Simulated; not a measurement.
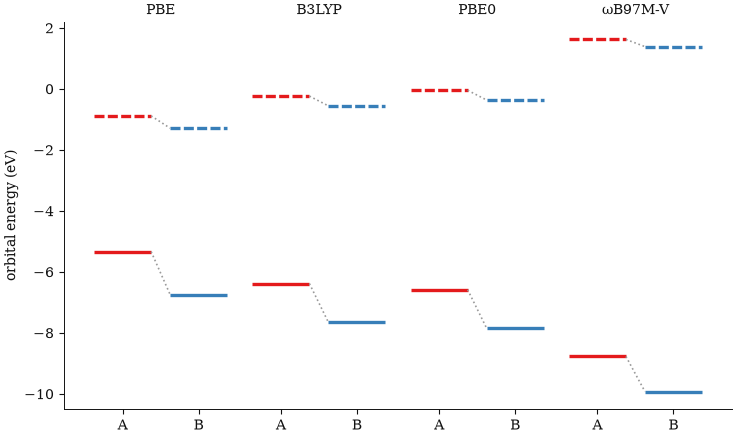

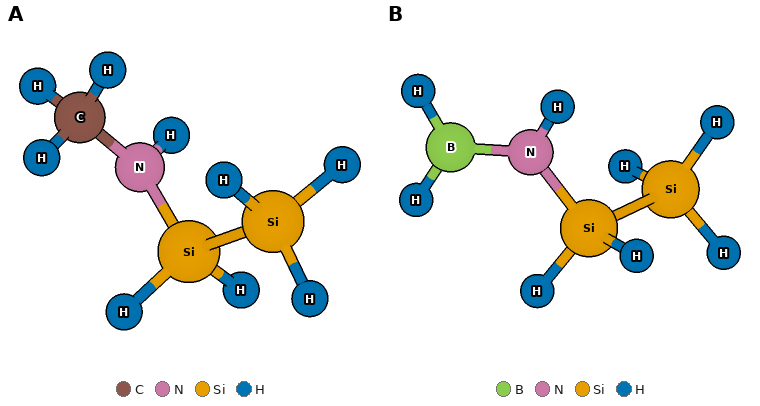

One change: A, CH₉NSi₂ (SMILES CN[SiH2][SiH3]), becomes B, BSi₂NH₈ (SMILES BN[SiH2][SiH3]). CH₃ on N is replaced by BH₂. HOMO (solid) and LUMO (dashed) computed in def2-TZVPP at PBE0-D4/def2-TZVP geometries, both minima by their frequencies, gas phase. Empty levels above zero depend strongly on the basis.

> What does the change do to HOMO and LUMO?

PBE: the HOMO falls by 1.41 eV, the LUMO falls by 0.40 eV, and the separation goes from 4.45 to 5.46 eV. B3LYP: the HOMO falls by 1.27 eV, the LUMO falls by 0.32 eV, and the separation goes from 6.15 to 7.10 eV. PBE0: the HOMO falls by 1.27 eV, the LUMO falls by 0.32 eV, and the separation goes from 6.54 to 7.49 eV. ωB97M-V: the HOMO falls by 1.15 eV, the LUMO falls by 0.24 eV, and the separation goes from 10.40 to 11.31 eV.

> Do the functionals agree on the effect?

They agree on the direction for both levels; the HOMO shift lies between −1.41 and −1.15 eV and the LUMO shift between −0.40 and −0.24 eV, while the separations themselves differ by up to 5.9 eV between functionals.

Caveats: one conformer of each flexible molecule.
